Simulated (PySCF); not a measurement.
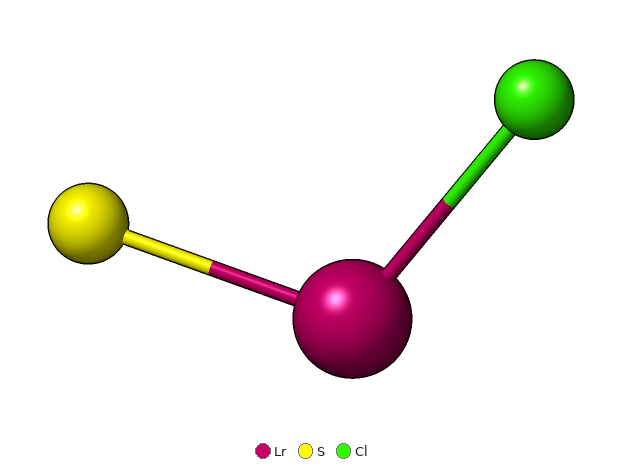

Charge 0, singlet. Sticks follow a distance rule. Harmonic vibrations computed with RKS-based PBE0, Lr Stuttgart RSC 1997 with ECP60, S def2-SVP, Cl def2-SVP; scalar-relativistic core potentials; density fitting (PySCF 2.14.0) at a stationary point of the same level.

How many imaginary frequencies does it have?

A minimum: no imaginary frequency, and the lowest mode lies at 100 cm⁻¹.

List the wavenumbers.

3 modes: 100, 333, 446 cm⁻¹.

The search tried a few shapes and spins; others may lie lower.

The PySCF run behind this (3 atoms in its input) took 88 s (wall time) on 2 threads of AMD EPYC 7R43 (Zen 3). The host was shared with other jobs, which can slow a run.
